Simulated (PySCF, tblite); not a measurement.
# C₂₄H₃₁I: electronic excitations, NMR shifts

Wanted: electronic excitations, NMR shifts for C₂₄H₃₁I (`Ic1cc2ccc1CCCCCCc1ccc(cc1)CCCCCC2`).

Computed with tblite 0.8.0 and PySCF 2.14.0 and routines of our own; the level stands in each step. Atoms count from 0.

## (1) The system as given

56 atoms, charge 0, multiplicity 1; geometry from: force field, distance geometry or constructed start.

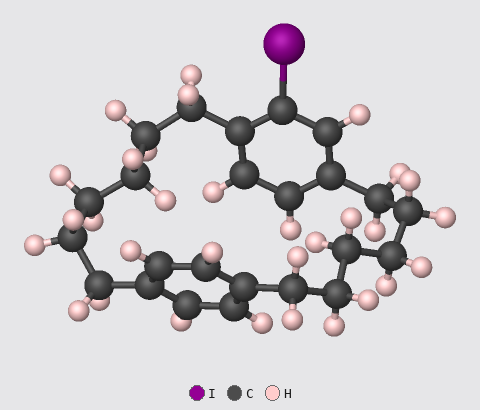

The starting geometry (iodine purple, carbon dark grey, hydrogen pink).

## (2) Optimising the geometry with GFN2-xTB

Job settings and geometry (Å):

```
{"job": {"kind": "relax", "xc": "GFN2-xTB", "basis": "xTB"}, "charge": 0, "multiplicity": 1}
I      1.610800     3.530900     3.208000
C      1.552100     2.695600     1.268000
C      2.762300     2.118200     0.829700
C      2.850900     1.554100    -0.450700
C      1.728100     1.585900    -1.269700
C      0.528000     2.158900    -0.832800
C      0.407800     2.712700     0.453300
C     -0.883700     3.357600     0.919300
C     -2.168200     3.120600     0.104800
C     -2.715900     1.693700     0.240100
C     -4.007000     1.521100    -0.564800
C     -4.718700     0.182900    -0.325600
C     -4.116600    -1.013300    -1.065500
C     -2.821800    -1.570100    -0.521700
C     -2.712600    -1.945500     0.821900
C     -1.521000    -2.496500     1.314200
C     -0.411300    -2.684800     0.468600
C     -0.539000    -2.332500    -0.879800
C     -1.727400    -1.771300    -1.362100
C      0.824700    -3.346500     1.044400
C      2.158000    -3.130100     0.324700
C      2.674000    -1.691700     0.416800
C      4.028600    -1.548900    -0.283300
C      4.706200    -0.201600    -0.087600
C      4.145900     0.953100    -0.932600
H      3.627300     2.124600     1.475900
H      1.771000     1.168700    -2.276200
H     -0.305300     2.158300    -1.523000
H     -0.712000     4.438900     0.941100
H     -1.101200     3.031100     1.946100
H     -2.930200     3.815200     0.484600
H     -2.025700     3.386800    -0.948100
H     -1.962500     0.982500    -0.109700
H     -2.902300     1.475800     1.299900
H     -4.698700     2.323200    -0.277700
H     -3.802800     1.658500    -1.635200
H     -4.804300    -0.010600     0.744800
H     -5.742900     0.304200    -0.697700
H     -4.843200    -1.837300    -1.057700
H     -3.991300    -0.741600    -2.125600
H     -3.550200    -1.839000     1.506300
H     -1.459600    -2.793900     2.358700
H      0.284200    -2.479000    -1.581600
H     -1.786000    -1.508200    -2.419500
H      0.618300    -4.425000     1.068800
H      0.940800    -3.024600     2.081300
H      2.096000    -3.446200    -0.725700
H      2.899000    -3.794500     0.793700
H      1.947200    -1.016100    -0.032600
H      2.779800    -1.409900     1.473500
H      3.907800    -1.763700    -1.358200
H      4.707800    -2.324000     0.100100
H      5.759100    -0.325000    -0.384900
H      4.725000     0.057500     0.976200
H      4.041700     0.613300    -1.971300
H      4.884400     1.765100    -0.957800
```

On the command line:

```sh
OMP_NUM_THREADS=2 python large_run.py task.json out
```

The driver reads the jobs from task.json and runs them one after another.

Standard output:

```text
step      E/eV     max force
  0   -1933.06800    1.332
  1   -1933.13694    0.512
  2   -1933.16941    0.315
  3   -1933.19643    0.289
  4   -1933.20427    0.227
  5   -1933.21211    0.122
  6   -1933.21622    0.123
  7   -1933.22082    0.160
  8   -1933.22531    0.153
  9   -1933.23000    0.108
 10   -1933.23381    0.077
 11   -1933.23546    0.067
 12   -1933.23830    0.068
 13   -1933.23923    0.053
 14   -1933.24092    0.051
 15   -1933.24248    0.056
 16   -1933.24427    0.065
 17   -1933.24580    0.061
 18   -1933.24737    0.060
 19   -1933.24935    0.083
 20   -1933.25199    0.093
 21   -1933.25462    0.075
 22   -1933.25638    0.061
 23   -1933.25735    0.048
 24   -1933.25815    0.044
 25   -1933.25896    0.045
 26   -1933.25961    0.041
 27   -1933.26003    0.028
 28   -1933.26036    0.027
 29   -1933.26071    0.031
 30   -1933.26109    0.033
 31   -1933.26148    0.027
 32   -1933.26192    0.032
 33   -1933.26250    0.037
 34   -1933.26316    0.041
 35   -1933.26373    0.036
 36   -1933.26417    0.031
 37   -1933.26460    0.031
 38   -1933.26510    0.039
 39   -1933.26563    0.039
 40   -1933.26606    0.032
 41   -1933.26641    0.031
 42   -1933.26676    0.033
 43   -1933.26716    0.035
 44   -1933.26757    0.032
 45   -1933.26797    0.031
 46   -1933.26836    0.032
 47   -1933.26877    0.034
 48   -1933.26916    0.035
 49   -1933.26954    0.035
 50   -1933.26991    0.032
 51   -1933.27031    0.032
 52   -1933.27073    0.032
 53   -1933.27112    0.029
 54   -1933.27149    0.031
 55   -1933.27183    0.031
 56   -1933.27214    0.026
 57   -1933.27245    0.031
 58   -1933.27276    0.033
 59   -1933.27310    0.032
 60   -1933.27345    0.030
 61   -1933.27374    0.031
 62   -1933.27396    0.032
 63   -1933.27417    0.031
 64   -1933.27442    0.026
 65   -1933.27468    0.024
 66   -1933.27492    0.027
 67   -1933.27512    0.026
 68   -1933.27529    0.021
 69   -1933.27544    0.018
```

Along the way:

| step | energy from step 0 (eV) | largest force (eV/Å) |
| --- | --- | --- |
| 0 | 0.0000 | 1.3328 |
| 1 | -0.0689 | 0.5122 |
| 2 | -0.1014 | 0.3149 |
| 3 | -0.1284 | 0.2890 |
| 4 | -0.1363 | 0.2269 |
| 5 | -0.1441 | 0.1224 |
| 6 | -0.1482 | 0.1230 |
| 7 | -0.1528 | 0.1604 |
| 8 | -0.1573 | 0.1534 |
| 13 | -0.1712 | 0.0530 |
| 18 | -0.1794 | 0.0599 |
| 23 | -0.1894 | 0.0479 |
| 28 | -0.1924 | 0.0266 |
| 33 | -0.1945 | 0.0370 |
| 39 | -0.1976 | 0.0385 |
| 44 | -0.1996 | 0.0317 |
| 49 | -0.2015 | 0.0348 |
| 54 | -0.2035 | 0.0305 |
| 59 | -0.2051 | 0.0323 |
| 65 | -0.2067 | 0.0239 |
| 66 | -0.2069 | 0.0275 |
| 67 | -0.2071 | 0.0257 |
| 68 | -0.2073 | 0.0205 |
| 69 | -0.2074 | 0.0180 |

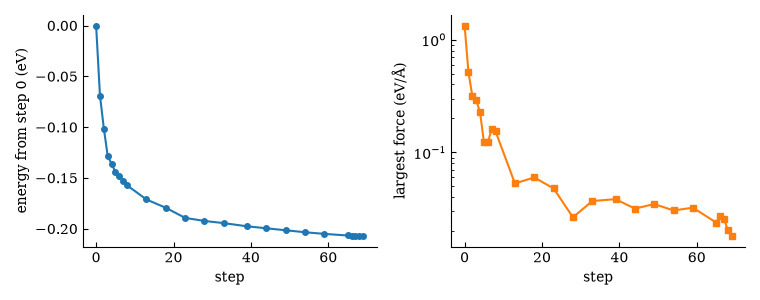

Energy and force, step by step.

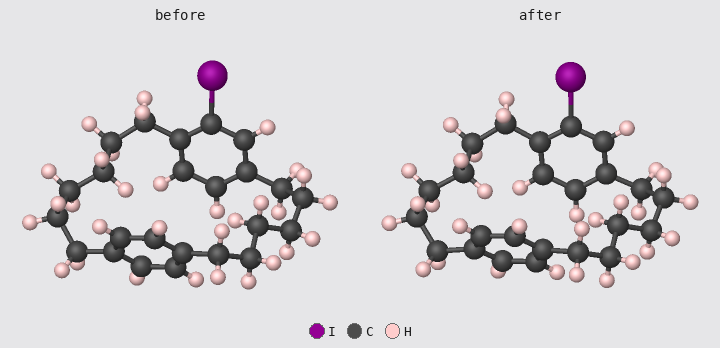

The geometry before (left) and after (right).

Distances of close pairs at the start and the end, largest changes first:

| bond | before (Å) | after (Å) | change (Å) |
| --- | --- | --- | --- |
| C1–C2 | 1.411 | 1.379 | -0.032 |
| C14–C15 | 1.402 | 1.380 | -0.022 |
| C4–C5 | 1.400 | 1.383 | -0.016 |
| I0–C1 | 2.113 | 2.129 | +0.016 |
| C5–C6 | 1.405 | 1.390 | -0.016 |
| C15–C16 | 1.408 | 1.393 | -0.015 |
| C17–C18 | 1.400 | 1.385 | -0.015 |
| C7–C8 | 1.539 | 1.526 | -0.013 |

The end geometry stands in the next job.

## (3) Electronic excitations: TDA wB97X-D/def2-SVP

Job settings and geometry (Å):

```
{"job": {"kind": "uv", "basis": "def2-SVP", "grid": 1, "kgrid": 0, "vcut": 1.5, "nstates": 8, "ntriplets": 3, "tda": true, "delta": ["ip_vertical", "ea_vertical", "triplet_vertical"], "pop": true, "xc": "wB97X-D"}, "charge": 0, "multiplicity": 1}
I      1.538424     3.500973     3.150679
C      1.531419     2.589989     1.226403
C      2.726584     2.057670     0.790307
C      2.816097     1.456309    -0.458295
C      1.668649     1.403630    -1.235492
C      0.478696     1.948795    -0.787767
C      0.374278     2.566507     0.452641
C     -0.880631     3.230174     0.948158
C     -2.140821     3.055092     0.105652
C     -2.727620     1.650148     0.218637
C     -4.022901     1.523838    -0.577481
C     -4.746614     0.196160    -0.363000
C     -4.097182    -0.994709    -1.075984
C     -2.784838    -1.462063    -0.509337
C     -2.681377    -1.872822     0.815250
C     -1.500992    -2.395294     1.303407
C     -0.382864    -2.549836     0.487687
C     -0.478373    -2.115603    -0.826116
C     -1.657771    -1.574638    -1.311389
C      0.821117    -3.256007     1.057096
C      2.145577    -3.079861     0.318475
C      2.682041    -1.652962     0.391016
C      4.040833    -1.545488    -0.296885
C      4.734006    -0.196440    -0.110486
C      4.135783     0.938243    -0.951550
H      3.603913     2.120222     1.416527
H      1.702858     0.939665    -2.210905
H     -0.383763     1.898805    -1.431538
H     -0.668784     4.301756     1.043142
H     -1.092152     2.859373     1.956356
H     -2.885226     3.772822     0.460786
H     -1.939184     3.300796    -0.938848
H     -2.002845     0.912655    -0.124966
H     -2.933303     1.438008     1.270701
H     -4.693269     2.333806    -0.276160
H     -3.813597     1.652611    -1.642162
H     -4.821827    -0.004657     0.706768
H     -5.764181     0.294751    -0.749449
H     -4.796149    -1.836122    -1.022366
H     -3.967088    -0.744921    -2.131513
H     -3.539232    -1.798277     1.468357
H     -1.448966    -2.717160     2.334757
H      0.361558    -2.211201    -1.496968
H     -1.704742    -1.253384    -2.343525
H      0.584111    -4.326019     1.081494
H      0.952215    -2.937365     2.095025
H      2.038335    -3.384025    -0.724239
H      2.877632    -3.753579     0.772511
H      1.968792    -0.968878    -0.068295
H      2.785222    -1.364470     1.439802
H      3.926035    -1.746912    -1.364811
H      4.694316    -2.321718     0.111317
H      5.781269    -0.307086    -0.403544
H      4.715960     0.075853     0.946411
H      4.031350     0.598206    -1.984025
H      4.844581     1.772279    -0.946136
```

With the program's defaults for keys left out, this is: TDA wB97X-D/def2-SVP, vertical, gas phase, core orbitals frozen in the response, virtual orbitals cut by energy.

Standard output:

```text
start: PBE on a coarse grid of 185988 points
cycle   1  E = -1219.1279854585  dE = -1.869e+01  |g| = 4.886e+00  |ddm| = 1.576e+01
cycle   2  E = -895.9636606849  dE =  3.232e+02  |g| = 2.182e+01  |ddm| = 1.792e+02
cycle   3  E = -1205.6563031953  dE = -3.097e+02  |g| = 5.626e+00  |ddm| = 1.786e+02
cycle   4  E = -1211.9749805495  dE = -6.319e+00  |g| = 6.083e+00  |ddm| = 5.064e+01
cycle   5  E = -1224.1512916753  dE = -1.218e+01  |g| = 2.652e+00  |ddm| = 4.463e+01
cycle   6  E = -1210.2963268460  dE =  1.385e+01  |g| = 5.352e+00  |ddm| = 1.363e+01
cycle   7  E = -1228.7804065819  dE = -1.848e+01  |g| = 8.904e-01  |ddm| = 1.248e+01
cycle   8  E = -1228.7570227844  dE =  2.338e-02  |g| = 9.062e-01  |ddm| = 2.216e+00
cycle   9  E = -1228.9616558854  dE = -2.046e-01  |g| = 3.307e-01  |ddm| = 1.443e+00
cycle  10  E = -1228.9861358874  dE = -2.448e-02  |g| = 1.944e-01  |ddm| = 5.126e-01
cycle  11  E = -1228.9956601871  dE = -9.524e-03  |g| = 1.043e-01  |ddm| = 3.398e-01
cycle  12  E = -1228.9977359114  dE = -2.076e-03  |g| = 6.763e-02  |ddm| = 1.877e-01
cycle  13  E = -1228.9988476140  dE = -1.112e-03  |g| = 3.521e-02  |ddm| = 1.176e-01
cycle  14  E = -1228.9991856765  dE = -3.381e-04  |g| = 1.336e-02  |ddm| = 8.388e-02
cycle  15  E = -1228.9992386274  dE = -5.295e-05  |g| = 3.308e-03  |ddm| = 2.262e-02
final grid: 185988 points
cycle  16  E = -1230.0326326064  dE = -1.559e-02  |g| = 3.747e-02  |ddm| = 1.404e+00
cycle  17  E = -1230.0332997754  dE = -6.672e-04  |g| = 1.879e-02  |ddm| = 2.249e-01
cycle  18  E = -1230.0333954353  dE = -9.566e-05  |g| = 9.144e-03  |ddm| = 4.990e-02
cycle  19  E = -1230.0334240648  dE = -2.863e-05  |g| = 3.354e-03  |ddm| = 2.576e-02
cycle  20  E = -1230.0334293240  dE = -5.259e-06  |g| = 6.900e-04  |ddm| = 5.415e-03
cycle  21  E = -1230.0334281880  dE =  1.136e-06  |g| = 3.333e-04  |ddm| = 1.998e-03
cycle  22  E = -1230.0334256507  dE =  2.537e-06  |g| = 9.882e-05  |ddm| = 8.205e-04
converged SCF energy = -1230.0334256507

Static polarisability (au): isotropic 268.477, principal 215.164 267.007 323.259

Singlet excitations
state   eV       nm        f      main configurations
  1   4.8739    254.4   0.00096   H-1->L 0.62, H->L 0.22, H-2->L 0.09
  2   5.3243    232.9   0.00503   H-4->L 0.83
  3   5.3515    231.7   0.00663   H-2->L+1 0.23, H-1->L+2 0.17, H-4->L 0.14
  4   5.4414    227.9   0.00603   H->L+3 0.39, H-3->L+4 0.32, H-1->L+3 0.17
  5   5.8091    213.4   0.00041   H-2->L 0.78, H->L 0.14
  6   6.0319    205.5   0.07331   H-1->L+1 0.35, H-2->L+1 0.14, H-2->L+2 0.12
  7   6.2450    198.5   0.08331   H->L+4 0.45, H-3->L+3 0.24, H-1->L+4 0.18
  8   6.5046    190.6   0.00012   H-4->L+1 0.89

Triplet excitations (Tamm-Dancoff, eV): 4.0273 4.0700 4.2795
```

Run time: 14 min. Hardware: 2 threads of Arm Neoverse N1, shared host; peak memory 1.7 GiB.

Warnings kept with the result: ip_vertical: open-shell SCF did not converge; triplet_vertical: open-shell SCF did not converge.

The orbitals next to the gap, with their largest atomic shares:

| orbital | eV | atoms |
| --- | --- | --- |
| HOMO−4 | -9.01 | I0 92 % |
| HOMO−3 | -8.93 | C14 25 %, C17 23 %, C15 22 % |
| HOMO−2 | -8.67 | C2 23 %, C5 18 %, C3 14 % |
| HOMO−1 | -8.30 | I0 31 %, C4 12 %, C1 9 % |
| HOMO | -8.21 | C13 16 %, C16 16 %, I0 9 % |
| LUMO | 1.32 | I0 54 %, C1 32 % |
| LUMO+1 | 1.44 | C1 24 %, C4 22 %, C2 19 % |
| LUMO+2 | 1.61 | C3 25 %, C6 25 %, C5 11 % |
| LUMO+3 | 1.76 | C14 23 %, C17 22 %, C15 20 % |

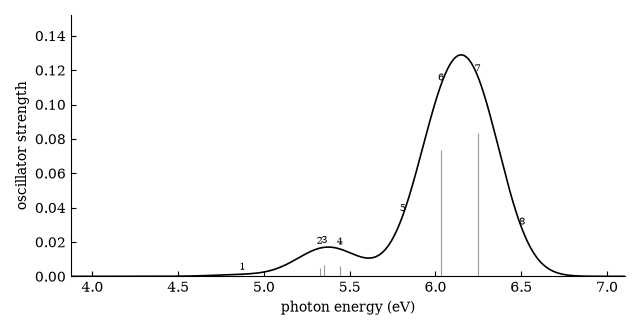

Absorption spectrum from the 8 singlet states computed; above the last one it falls off for lack of states. Lines are broadened to a width of 0.40 eV (Gaussian).

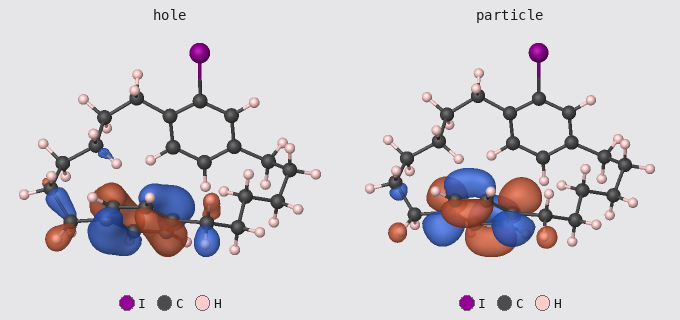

Leading natural transition orbitals of singlet state 7: the electron leaves the hole (left) for the particle orbital (right).

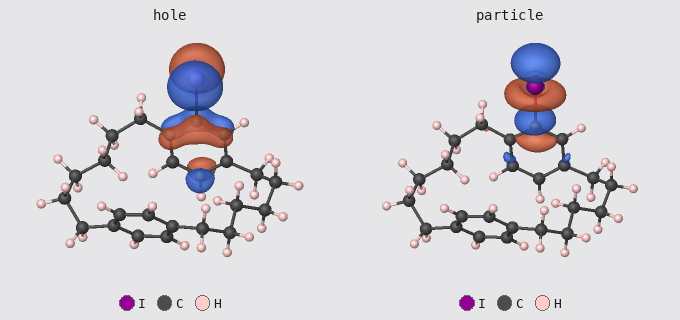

Leading natural transition orbitals of singlet state 1: the electron leaves the hole (left) for the particle orbital (right).

Further results of this job:

| property | computed |
| --- | --- |
| dipole moment (D) | 1.52 |
| polarisability (Å³) | 39.78 |
| HOMO–LUMO gap (eV) | 9.53 |
| −ε(HOMO) (eV) | 8.21 |

Orbitals, density, ELF and potential are computed afterwards from the orbital file.

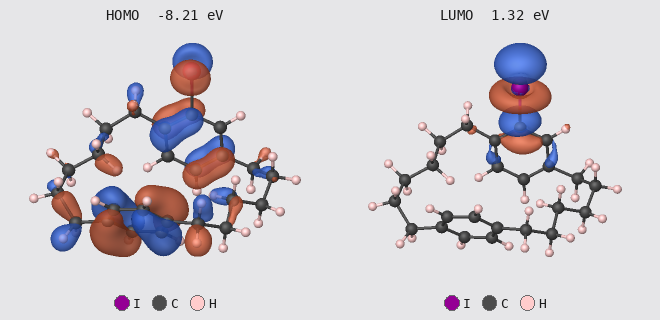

Frontier orbitals at wB97X-D/def2-SVP; each surface holds 70 % of the orbital's density, blue and red mark the sign.

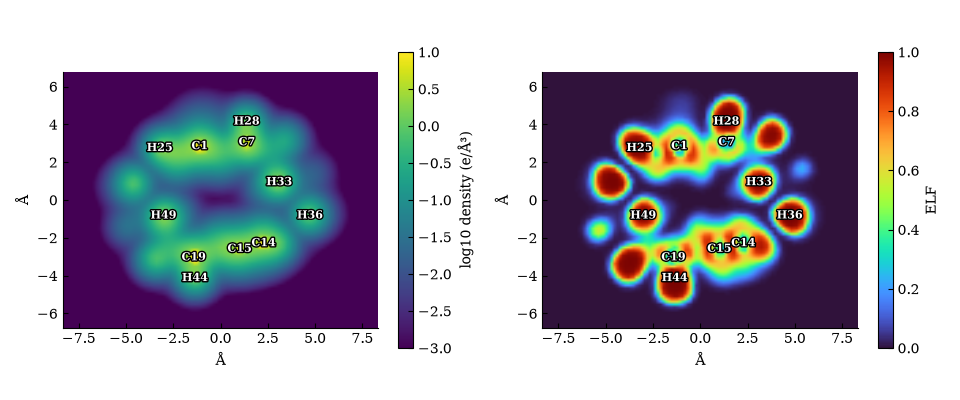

Density (left) and ELF (right) in a plane through or near 11 of the atoms.

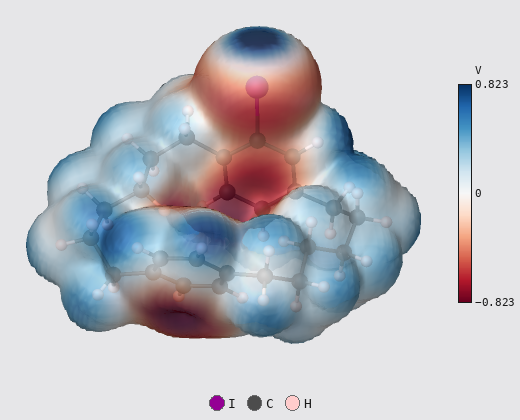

The potential that a unit positive charge feels on the 0.002 e/bohr³ surface, from -0.82 V near C17 to 0.80 V near I0.

(Continued in part 2 of 2.)
